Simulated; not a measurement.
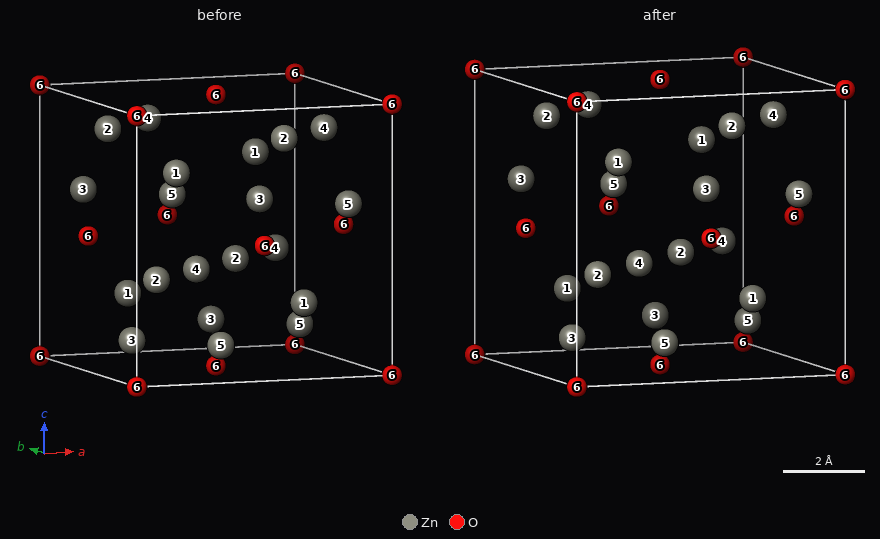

The structure of solid Zn5O (a generated structure, set up in F-43m) (coarse preliminary run) before (left) and after (right) a relaxation, at one scale.

Style: ball-and-stick. Shown: the conventional cell (4 times the calculation's cell), slightly off an axis. Lengths and directions refer to the drawn axes.

Computed with DFT PBE, scalar-relativistic, plane waves, PAW. Set-up: plane-wave cutoff 420 eV; k-point mesh 4 × 4 × 4; occupations gaussian; smearing width 0.1 eV; collinear spin; cell and atoms relaxed; force threshold 0.04 eV/Å; at most 70 steps.

**Describe what moved and what it gained.**

The energy falls by 96.2 meV per atom in 3 accepted moves (4 points after the start). Largest force component: 0.34 eV/Å at the start, 0.0045 eV/Å at the end. The pressure goes from 16.32 to 0.32 GPa. The SCF was repeated once at an unchanged geometry on a basis and grid sized afresh for the cell, which shifted the energy by 6.1 meV per atom at most. The largest moves relative to the cell, 0.015 Å, are those of Zn2, Zn3, Zn4 and Zn5. Zn4 goes along [−1 −1 −1]. O stays in place. Cell: a = b = c 6.758 → 7.106 Å (+5.2 %). Volume +16.3 %. Near-neighbour distances that change, for instance: Zn2–Zn3 2.368 → 2.515 Å, Zn2–Zn3 (another image) 2.410 → 2.510 Å. The space group stays F-43m (No. 216). Cost: 59 s on 1 thread of Intel(R) Xeon(R) Processor @ 2.50GHz (Skylake/Cascade Lake) (shared host), peak memory 0.39 GiB.

Limits of the set-up: without a dispersion correction the spacing of layers or molecules that only dispersion holds together is unreliable.
